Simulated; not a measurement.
```xyz
9
charge 0, multiplicity 1
N    -1.2898   -1.4433    3.1531
C     0.9891    0.1108   -0.6084
C    -0.8260   -1.0212    2.1935
Si   -0.2102    0.9046   -1.5167
H    -1.0360    0.2048   -2.5213
H    -0.5316    2.3335   -1.3256
H     1.6057    0.6351    0.1136
H     1.2345   -0.9341   -0.7646
H    -0.3940   -0.6220    1.2899
```

Work out the structure from the coordinates.

The species is C₂H₅NSi. Judged by distances it falls into 2 fragments: CHN, CH4Si. The point group is Cs. Coordination: 1 C trigonal planar; 1 C linear; 1 Si trigonal planar.

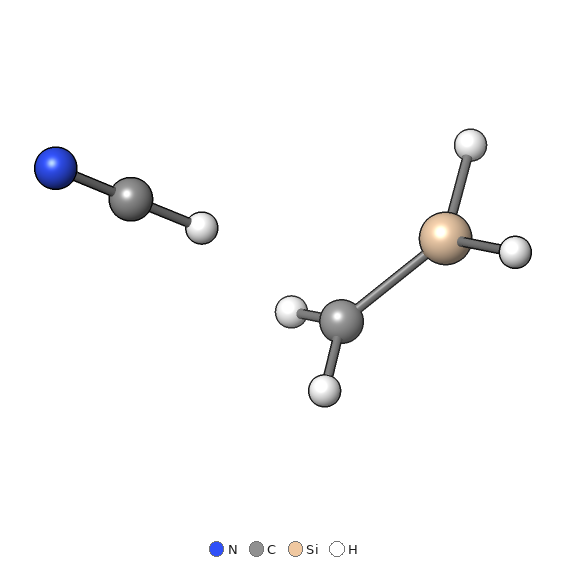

Simulated data, not a measurement (program: the program).

Cost: the CCSD(T)/def2-TZVPP run behind this (9 atoms in its input) took 74 s of wall time on 2 threads of Arm Neoverse V1. The host was shared, and the program was a development build.
